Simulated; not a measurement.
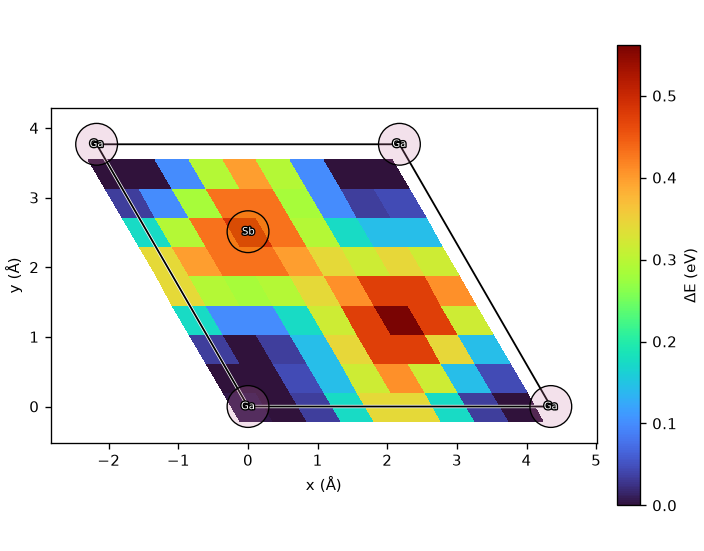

Energy landscape of Cl on a two-dimensional sheet of GaSb of the honeycomb type (2 atoms of substrate and one adsorbate in a 1 × 1 cell). 
- Cl is moved over the surface cell; relaxed at each place: the height of the adsorbate's atoms; substrate rigid; the origin of the map has the adsorbate above Ga1.
- Places are given modulo a cell vector. The map is drawn in real space over the plane of the surface.
- The grid has 9 × 9 points; 19 points were computed and 62 follow by symmetry.
- Energies: eV, counted from the lowest grid point.
- Energies and slopes of some neighbouring points disagree (a jump in structure or state, or too coarse a mesh). The magnetic moment jumps between some neighbouring points. With one adsorbate in each 1 × 1 cell, its nearest image is 4.3 Å away, so neighbouring adsorbates interact.
- All numbers below come from DFT PBE+D3(BJ), scalar-relativistic, plane waves, PAW. Settings: cutoff 420 eV, k-mesh 6×6×1, gaussian smearing 0.05 eV, spin-polarised.

In the figure: one coloured cell a grid point, labelled circles for the atoms of the top layer, the outline of one cell of the plane. 

What does the map say about the system?

Answer. The lowest grid point is at (1/9, 2/9) of the cell vectors [nearest 1 Ga at 2.23 Å]. The same energy is found at (1/9, 8/9) of the cell vectors [nearest 1 Ga at 2.23 Å]; (7/9, 8/9) of the cell vectors [nearest 1 Ga at 2.23 Å]. The highest grid point, a sixfold hollow (Ga–Ga–Ga–Sb–Sb–Sb), (6/9, 3/9) of the cell vectors, lies 0.561 eV above the lowest. At the lowest point the adsorbate has 1 Ga at 2.23 Å as nearest neighbours, at the highest 3 Ga at 2.96 Å. Its relaxed height above the top atom is 2.07 Å at the lowest and 1.57 Å at the highest point.

The values on the grid:

```csv
"second ↓, first →",0/9,1/9,2/9,3/9,4/9,5/9,6/9,7/9,8/9
8/9,0.002,0.000,0.101,0.296,0.398,0.296,0.101,0.000,0.002
7/9,0.034,0.101,0.284,0.431,0.431,0.284,0.101,0.034,0.045
6/9,0.174,0.296,0.431,0.487,0.431,0.296,0.174,0.143,0.143
5/9,0.342,0.398,0.431,0.431,0.398,0.342,0.317,0.344,0.317
4/9,0.342,0.296,0.284,0.296,0.342,0.410,0.475,0.475,0.410
3/9,0.174,0.101,0.101,0.174,0.317,0.475,0.561,0.475,0.317
2/9,0.034,0.000,0.034,0.143,0.344,0.475,0.475,0.344,0.143
1/9,0.002,0.002,0.045,0.143,0.317,0.410,0.317,0.143,0.045
0/9,0.005,0.002,0.034,0.174,0.342,0.342,0.174,0.034,0.002
```

Each point was launched as `dft run input.yaml --threads 1 --pin off --max-ram 3072MiB --backend cpu --events-out ev --progress --plain --runs-dir out`. The whole map (19 points run) took 61 min on 1 thread of Arm Neoverse N1 (shared host).

PAW datasets: the set soft_1.
